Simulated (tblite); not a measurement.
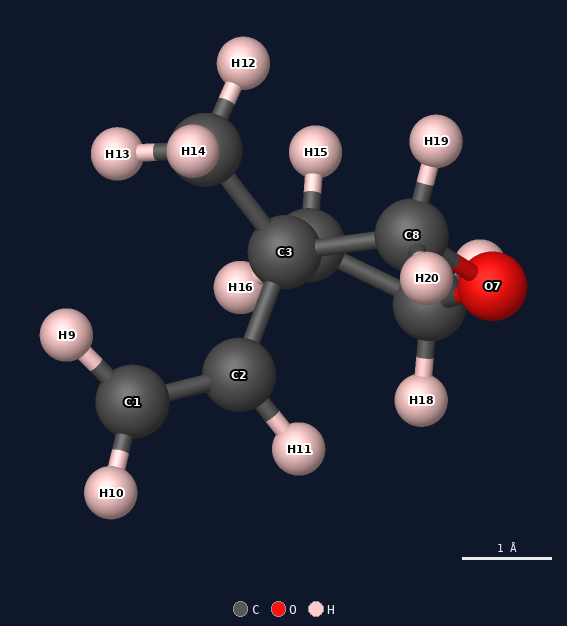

**Figure 1.** The input geometry (ball-and-stick view, seen at a tilt; atoms are numbered from 1 in the order of the input). Bond lengths as drawn: C–C 1.35 to 1.54 Å, C–H 1.08 to 1.11 Å and C–O 1.43 to 1.44 Å.

# C7H12O: geometry relaxation (part 1 of 2)

System: C7H12O, SMILES C=C[C@]1(C)CCOC1.
Method: GFN2-xTB geometry optimisation, gas phase (tblite 0.8.0).

## Output
```
step      E/eV     max force
  0    -684.13743    1.813
  1    -684.18186    1.455
  2    -684.20435    0.295
  3    -684.21243    0.284
  4    -684.22514    0.283
  5    -684.22932    0.197
  6    -684.23353    0.151
  7    -684.23588    0.142
  8    -684.23730    0.081
  9    -684.23802    0.074
 10    -684.23884    0.108
 11    -684.23989    0.152
 12    -684.24107    0.132
 13    -684.24206    0.071
 14    -684.24275    0.048
 15    -684.24324    0.061
 16    -684.24358    0.054
 17    -684.24380    0.030
 18    -684.24380    0.030
 19    -684.24388    0.028
 20    -684.24407    0.041
 21    -684.24413    0.029
 22    -684.24425    0.046
 23    -684.24454    0.050
 24    -684.24472    0.044
 25    -684.24504    0.040
 26    -684.24534    0.041
 27    -684.24574    0.051
 28    -684.24632    0.066
 29    -684.24724    0.105
 30    -684.24844    0.113
 31    -684.24974    0.097
 32    -684.25079    0.082
 33    -684.25157    0.079
 34    -684.25251    0.103
 35    -684.25349    0.112
 36    -684.25456    0.093
 37    -684.25537    0.059
 38    -684.25605    0.048
 39    -684.25632    0.043
 40    -684.25678    0.041
 41    -684.25704    0.041
 42    -684.25733    0.031
 43    -684.25754    0.032
 44    -684.25774    0.030
 45    -684.25790    0.033
 46    -684.25806    0.031
 47    -684.25823    0.048
 48    -684.25843    0.038
 49    -684.25862    0.034
 50    -684.25881    0.033
 51    -684.25901    0.043
 52    -684.25928    0.053
 53    -684.25960    0.049
 54    -684.25992    0.043
 55    -684.26021    0.046
 56    -684.26050    0.048
 57    -684.26086    0.075
 58    -684.26128    0.046
 59    -684.26163    0.049
 60    -684.26192    0.042
 61    -684.26216    0.044
 62    -684.26263    0.054
 63    -684.26316    0.056
 64    -684.26367    0.052
 65    -684.26393    0.063
 66    -684.26436    0.053
 67    -684.26481    0.052
 68    -684.26596    0.047
 69    -684.26646    0.046
 70    -684.26684    0.053
 71    -684.26724    0.053
 72    -684.26783    0.049
 73    -684.26833    0.048
 74    -684.26879    0.040
 75    -684.26905    0.042
 76    -684.26939    0.041
 77    -684.26979    0.041
 78    -684.27016    0.042
 79    -684.27059    0.050
 80    -684.27111    0.058
 81    -684.27163    0.050
 82    -684.27197    0.071
 83    -684.27242    0.049
 84    -684.27271    0.039
 85    -684.27296    0.039
 86    -684.27310    0.034
 87    -684.27327    0.026
 88    -684.27341    0.021
 89    -684.27353    0.026
 90    -684.27363    0.027
 91    -684.27369    0.023
 92    -684.27375    0.022
 93    -684.27380    0.018
 94    -684.27385    0.022
 95    -684.27392    0.025
 96    -684.27399    0.021
 97    -684.27406    0.018
 98    -684.27414    0.022
 99    -684.27422    0.026
100    -684.27430    0.027
101    -684.27438    0.020
102    -684.27444    0.024
103    -684.27448    0.021
104    -684.27455    0.014
105    -684.27459    0.011
106    -684.27462    0.009
107    -684.27464    0.008
108    -684.27466    0.009
109    -684.27467    0.006
110    -684.27468    0.008
111    -684.27468    0.006
112    -684.27469    0.004
113    -684.27469    0.005
114    -684.27470    0.006
115    -684.27471    0.007
116    -684.27472    0.008
117    -684.27474    0.009
118    -684.27476    0.008
119    -684.27478    0.009
120    -684.27480    0.009
121    -684.27482    0.009
122    -684.27484    0.007
123    -684.27486    0.009
124    -684.27487    0.009
125    -684.27488    0.008
126    -684.27489    0.007
127    -684.27491    0.006
128    -684.27492    0.005
129    -684.27492    0.006
130    -684.27493    0.008
131    -684.27494    0.008
132    -684.27496    0.010
133    -684.27498    0.010
134    -684.27500    0.009
135    -684.27502    0.006
136    -684.27503    0.006
137    -684.27504    0.006
138    -684.27505    0.006
139    -684.27506    0.005
140    -684.27506    0.005
141    -684.27507    0.004
```

## Trajectory as extended XYZ (Å, eV, eV/Å), 12 frames, from step=0 to step=141
```
20
Properties=species:S:1:pos:R:3:forces:R:3 step=0 energy=-684.13743
C     2.3848   -0.2051   -0.9346   -1.7810  -0.0060   0.3400
C     1.0523   -0.4212   -0.8608    1.4560   0.2420   0.1220
C     0.0562    0.2641    0.0660    0.2980   0.4120  -0.2180
C     0.6402    1.4557    0.8330    0.3400  -0.1380   0.6010
C    -0.5991   -0.7492    1.0097   -0.0920  -0.1810   0.3800
C    -1.6832   -1.3838    0.1467   -0.0040   0.1350  -0.3980
O    -2.0770   -0.4066   -0.8274    0.6840   0.1150   0.3840
C    -1.1726    0.7167   -0.7449   -0.7110  -0.5790  -0.1330
H     2.8952    0.5276   -0.3208   -0.1300  -0.1990  -0.1750
H     2.9807   -0.7675   -1.6307    0.0500   0.0350   0.0240
H     0.6429   -1.1884   -1.5188   -0.1000   0.2830   0.2510
H    -0.1221    1.9353    1.4638    0.1240  -0.1910  -0.3280
H     1.4368    1.1229    1.5245   -0.2970   0.0930  -0.4370
H     1.0504    2.2085    0.1624   -0.0390  -0.1210  -0.0190
H    -1.0759   -0.2290    1.8526    0.1740   0.0090  -0.1940
H     0.0924   -1.4874    1.4263   -0.0360   0.1060  -0.1910
H    -2.5462   -1.6839    0.7433   -0.1550   0.0350  -0.0840
H    -1.3052   -2.2675   -0.3860   -0.0310   0.0160   0.0190
H    -1.7259    1.5266   -0.2487    0.2300   0.0360   0.0760
H    -0.9299    1.0429   -1.7586    0.0180  -0.1030  -0.0200
20
Properties=species:S:1:pos:R:3:forces:R:3 step=12 energy=-684.24107
C     2.3439   -0.1904   -0.9130   -0.1310  -0.0160   0.0020
C     1.0436   -0.4087   -0.8359    0.0030   0.0370   0.0370
C     0.0591    0.2801    0.0694   -0.0710  -0.0020   0.0530
C     0.6544    1.4521    0.8382    0.0170  -0.0210   0.0200
C    -0.5921   -0.7540    1.0112    0.0010  -0.0080   0.0470
C    -1.6755   -1.3846    0.1386    0.0180  -0.0130   0.0080
O    -2.0369   -0.4194   -0.8375    0.0060  -0.0190  -0.0430
C    -1.1773    0.6996   -0.7524    0.0080   0.0140   0.0140
H     2.8593    0.5368   -0.3100   -0.0220  -0.0100  -0.0070
H     2.9500   -0.7488   -1.6039    0.0740  -0.0130  -0.0250
H     0.5853   -1.1538   -1.4743    0.0510   0.0030  -0.0040
H    -0.1080    1.9307    1.4488   -0.0130   0.0130  -0.0130
H     1.4467    1.1086    1.4971    0.0390  -0.0190   0.0090
H     1.0602    2.1881    0.1512    0.0220   0.0460  -0.0320
H    -1.0450   -0.2348    1.8581    0.0130  -0.0090  -0.0130
H     0.1186   -1.4858    1.3904    0.0020  -0.0120  -0.0390
H    -2.5682   -1.6654    0.7069    0.0040   0.0300   0.0110
H    -1.3023   -2.2817   -0.3734   -0.0080  -0.0030  -0.0050
H    -1.6959    1.5259   -0.2442   -0.0200  -0.0030  -0.0310
H    -0.9251    1.0160   -1.7683    0.0050   0.0050   0.0110
20
Properties=species:S:1:pos:R:3:forces:R:3 step=25 energy=-684.24504
C     2.3372   -0.1862   -0.9098    0.0110   0.0000  -0.0150
C     1.0382   -0.4048   -0.8320   -0.0010  -0.0110   0.0010
C     0.0547    0.2837    0.0754    0.0190   0.0050  -0.0210
C     0.6607    1.4548    0.8381   -0.0120   0.0000   0.0020
C    -0.5896   -0.7595    1.0107    0.0100   0.0170  -0.0050
C    -1.6774   -1.3838    0.1381   -0.0090  -0.0030   0.0030
O    -2.0157   -0.4339   -0.8617    0.0100  -0.0150  -0.0180
C    -1.1791    0.6993   -0.7519    0.0060  -0.0080  -0.0130
H     2.8509    0.5442   -0.3076   -0.0260  -0.0230  -0.0200
H     2.9516   -0.7434   -1.5982   -0.0010   0.0170   0.0190
H     0.5857   -1.1548   -1.4688    0.0150   0.0120   0.0020
H    -0.1017    1.9377    1.4454    0.0170   0.0180   0.0190
H     1.4564    1.1082    1.4933   -0.0220   0.0000   0.0050
H     1.0696    2.1902    0.1485   -0.0220  -0.0210   0.0000
H    -1.0352   -0.2502    1.8657    0.0030  -0.0050   0.0260
H     0.1233   -1.4985    1.3706    0.0130   0.0080  -0.0060
H    -2.5755   -1.6352    0.7112   -0.0240   0.0040  -0.0010
H    -1.3207   -2.2950   -0.3588   -0.0080  -0.0180   0.0140
H    -1.7226    1.5133   -0.2495    0.0260  -0.0060   0.0100
H    -0.9159    1.0246   -1.7617   -0.0050   0.0270  -0.0020
20
Properties=species:S:1:pos:R:3:forces:R:3 step=38 energy=-684.25605
C     2.3602   -0.1663   -0.9145   -0.0260   0.0130  -0.0110
C     1.0633   -0.3967   -0.8346    0.0050   0.0040  -0.0060
C     0.0691    0.2809    0.0681   -0.0260  -0.0070   0.0140
C     0.6521    1.4577    0.8371    0.0010  -0.0050  -0.0040
C    -0.5707   -0.7781    0.9918   -0.0220  -0.0120   0.0060
C    -1.7076   -1.3672    0.1415    0.0060  -0.0060   0.0190
O    -1.8854   -0.5172   -0.9822    0.0160  -0.0150   0.0100
C    -1.1727    0.6758   -0.7560    0.0000  -0.0010  -0.0180
H     2.8680    0.5765   -0.3258   -0.0100   0.0200   0.0430
H     2.9809   -0.7249   -1.5939    0.0100  -0.0110  -0.0230
H     0.6207   -1.1574   -1.4639   -0.0250  -0.0160  -0.0090
H    -0.1179    1.9438    1.4328    0.0020  -0.0180   0.0060
H     1.4406    1.1170    1.5034    0.0040   0.0210   0.0010
H     1.0612    2.1893    0.1448    0.0210   0.0110   0.0100
H    -0.9774   -0.2892    1.8782    0.0360  -0.0190   0.0100
H     0.1456   -1.5360    1.3047   -0.0240   0.0090  -0.0050
H    -2.6465   -1.4295    0.7064    0.0160   0.0180   0.0210
H    -1.4691   -2.3681   -0.2324   -0.0020   0.0090  -0.0190
H    -1.7830    1.3901   -0.1808   -0.0070  -0.0030  -0.0280
H    -0.9366    1.1104   -1.7277    0.0280   0.0070  -0.0180
20
Properties=species:S:1:pos:R:3:forces:R:3 step=51 energy=-684.25901
C     2.3555   -0.1584   -0.9155    0.0150   0.0230  -0.0120
C     1.0607   -0.3966   -0.8377   -0.0010   0.0100  -0.0050
C     0.0701    0.2796    0.0708    0.0090  -0.0060  -0.0040
C     0.6503    1.4575    0.8413   -0.0100  -0.0020  -0.0040
C    -0.5618   -0.7880    0.9898    0.0090   0.0130   0.0090
C    -1.7145   -1.3601    0.1496   -0.0020   0.0180  -0.0020
O    -1.8538   -0.5382   -0.9995   -0.0370   0.0060  -0.0220
C    -1.1652    0.6675   -0.7668    0.0090  -0.0240   0.0000
H     2.8489    0.5832   -0.3117    0.0200  -0.0030   0.0000
H     2.9840   -0.7015   -1.6013   -0.0040  -0.0040   0.0090
H     0.6124   -1.1537   -1.4689    0.0120   0.0120   0.0030
H    -0.1226    1.9385    1.4370   -0.0100  -0.0130   0.0100
H     1.4400    1.1217    1.5093   -0.0070   0.0030  -0.0060
H     1.0580    2.1947    0.1535    0.0050  -0.0110  -0.0010
H    -0.9448   -0.3127    1.8926    0.0000  -0.0080   0.0270
H     0.1548   -1.5552    1.2764    0.0060   0.0020   0.0000
H    -2.6544   -1.3678    0.7160   -0.0100   0.0070   0.0040
H    -1.5137   -2.3778   -0.1978   -0.0090   0.0040  -0.0050
H    -1.7974    1.3740   -0.2056    0.0250  -0.0060  -0.0130
H    -0.9116    1.1041   -1.7345   -0.0190  -0.0210   0.0110
20
Properties=species:S:1:pos:R:3:forces:R:3 step=64 energy=-684.26367
C     2.3859   -0.1185   -0.9130   -0.0320   0.0240  -0.0190
C     1.0941   -0.3755   -0.8402   -0.0160  -0.0020  -0.0010
C     0.0777    0.2637    0.0669   -0.0130   0.0160   0.0010
C     0.6239    1.4479    0.8525   -0.0130   0.0040  -0.0010
C    -0.5403   -0.8234    0.9787    0.0280   0.0050  -0.0310
C    -1.7624   -1.3273    0.1869    0.0220   0.0200   0.0090
O    -1.8220   -0.5868   -1.0179   -0.0120   0.0390  -0.0210
C    -1.1498    0.6287   -0.7978    0.0050   0.0160   0.0040
H     2.8783    0.6142   -0.2982    0.0000   0.0040   0.0220
H     3.0109   -0.6403   -1.6178    0.0320  -0.0050   0.0180
H     0.6613   -1.1212   -1.4944   -0.0060  -0.0350   0.0000
H    -0.1633    1.9065    1.4476   -0.0140  -0.0150   0.0020
H     1.4152    1.1215    1.5237   -0.0080   0.0140  -0.0190
H     1.0208    2.2006    0.1751    0.0110  -0.0150   0.0010
H    -0.8456   -0.3885    1.9317    0.0060  -0.0170  -0.0490
H     0.1715   -1.6228    1.1770   -0.0020  -0.0070   0.0060
H    -2.6875   -1.1764    0.7583   -0.0200  -0.0060   0.0310
H    -1.6890   -2.3817   -0.0876   -0.0050  -0.0140   0.0190
H    -1.7975    1.3421   -0.2646    0.0210  -0.0120   0.0300
H    -0.8872    1.0478   -1.7699    0.0150  -0.0140  -0.0040
```

Timing: the GFN2-xTB geometry optimisation behind this (20 atoms in its input) needed 0.74 s on one thread of Arm Neoverse V2. The host was shared, so the time is rough.
